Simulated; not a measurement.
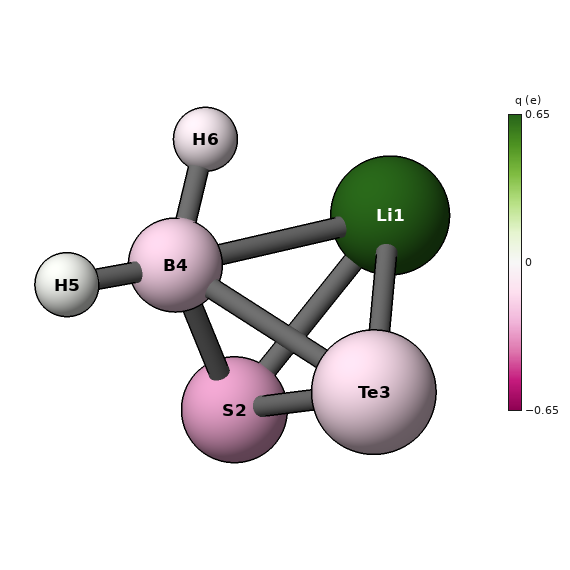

Atoms are coloured by their Mulliken charges. The geometry was computed by an optimisation with PBE0-D4/def2-TZVP. No frequency run is at hand to confirm it as a minimum. Properties computed with RKS PBE0-D4/def2-TZVP, core potentials on Te.

Q: Which atom carries the highest charge (most positive or least negative)?

A: Li1 (0.64 e).

Q: And the lowest?

A: S2 (−0.30 e).

List the Mulliken charges.

```
atom  value (e)
 Li1       0.64
  S2      −0.30
 Te3      −0.14
  B4      −0.17
  H5       0.02
  H6      −0.06
```

Mulliken values depend strongly on the basis set and can even reverse the polarity of a bond.

Timing: the PBE0-D4/def2-TZVP run behind this (6 atoms in its input) needed 44 s (wall time) on 2 threads of Arm Neoverse V1. The host was shared with other jobs. The program was a development build.
